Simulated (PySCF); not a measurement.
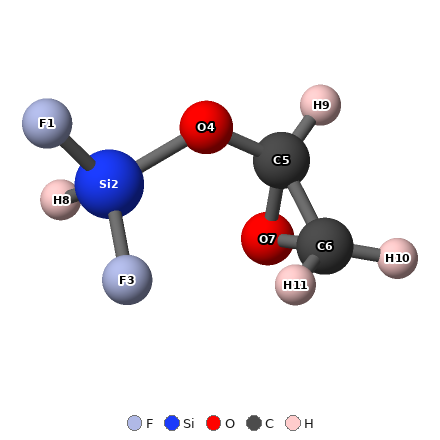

C₂H₄F₂O₂Si, SMILES F[SiH](F)O[C@H]1CO1. Vertical core-electron binding energies by ΔSCF (B3LYP, pcX-2 on the ionised atom, pcseg-1 elsewhere, spin-free X2C; PySCF 2.14.0, at a PBE0-D3(BJ)/def2-SVP geometry (no frequency check)), gas phase, against the vacuum level. One atom of each kind was ionised; within a panel, areas follow the number of like atoms, each panel is scaled alone, Gaussians of 0.6 eV full width. Only the regions named are shown. Lines closer than the width merge in the curve.

Q: Predict the C 1s, O 1s and F 1s photoelectron lines.

A:
| level | atoms | binding energy (eV) |
| --- | --- | --- |
| C 1s | C5 | 294.6 |
| C 1s | C6 | 292.9 |
| O 1s | O4 | 539.1 |
| O 1s | O7 | 539.1 |
| F 1s | F1 | 692.8 |
| F 1s | F3 | 692.8 |

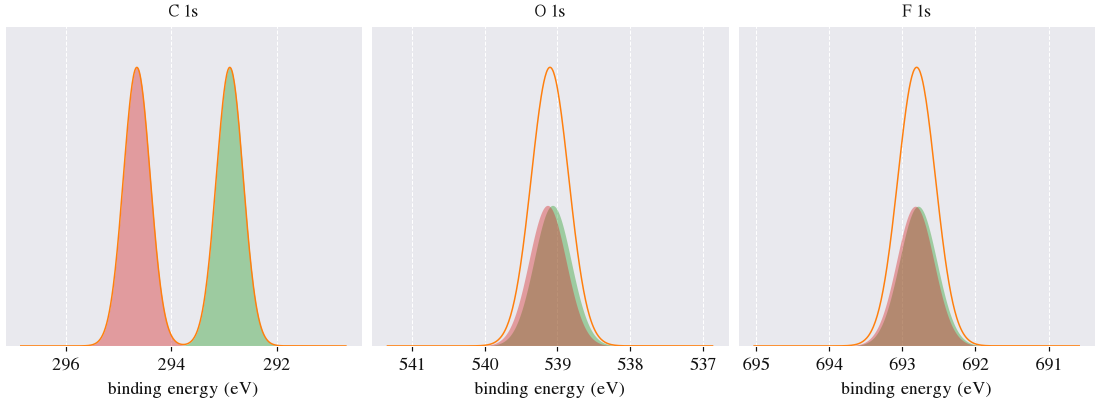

Caveats: one conformer of a flexible molecule.

The PySCF run behind this (11 atoms in its input) took 2.9 min on one thread of Intel Xeon at 2.5 GHz, with a peak memory of 0.64 GiB. The host was shared, so the time is rough.
